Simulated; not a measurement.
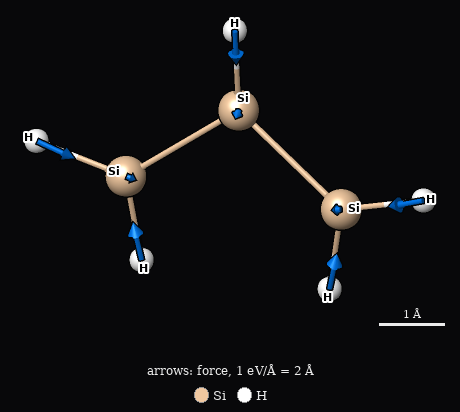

Starting geometry of Si₃H₅ (charge +1) with the computed forces as blue arrows. A ball-and-stick model, seen at a tilt.

These are results of an electronic-structure code, RKS PBE0-D4/def2-TZVP, not measurements.

Input
```yaml
crystal:
  periodic: [false, false, false]
  atoms:
    - {symbol: Si, position_ang: [-1.231893, 0.952373, -0.872014]}
    - {symbol: Si, position_ang: [0.259718, 0.728774, 0.754320]}
    - {symbol: Si, position_ang: [1.053051, -1.332332, 0.548599]}
    - {symbol: H, position_ang: [-1.723901, -0.295925, -1.532192]}
    - {symbol: H, position_ang: [-1.845444, 2.245485, -1.303047]}
    - {symbol: H, position_ang: [0.955145, 1.854027, 1.445463]}
    - {symbol: H, position_ang: [2.262008, -1.861481, 1.250603]}
    - {symbol: H, position_ang: [0.271318, -2.290920, -0.291733]}
basis:
  gaussian: {orbitals: def2-TZVP}
total_charge: 1
hamiltonian: {xc: pbe0, dispersion: d4}
relax: {f_tol: 0.005, max_steps: 200}
```

Launched with:
```bash
dft run in.yaml --threads 2 --pin off --events-out ev --progress --plain --max-ram 4352MiB
```

Q: What follows when this structure is relaxed?

A: It isn't relaxed: the largest force vector, on H atoms, is 0.35 eV/Å. The final displacements have little in common with the starting forces (cosine between the two patterns 0.29). The energy falls by 0.159 eV in 13 geometry steps. Largest force component: 0.31 eV/Å at the start, 0.0012 eV/Å at the end. The largest moves after the best rigid fit, 0.96 Å, are those of H5 and H7. By element the largest moves are H 0.96 Å, Si 0.67 Å. Some distances before and after: Si1–Si3 3.530 → 2.855 Å, Si1–H4 1.495 → 1.478 Å, Si1–H5 1.495 → 1.479 Å, Si2–H6 1.492 → 1.485 Å. Among the angles between lasting bonds that change: Si1–Si2–Si3 105.4° → 80.1°, Si1–Si2–H6 125.2° → 114.8°.

The PBE0-D4/def2-TZVP run behind this (8 atoms in its input) took 33 s of wall time on 2 threads of Arm Neoverse V2. The host was shared, and the program was a development build.
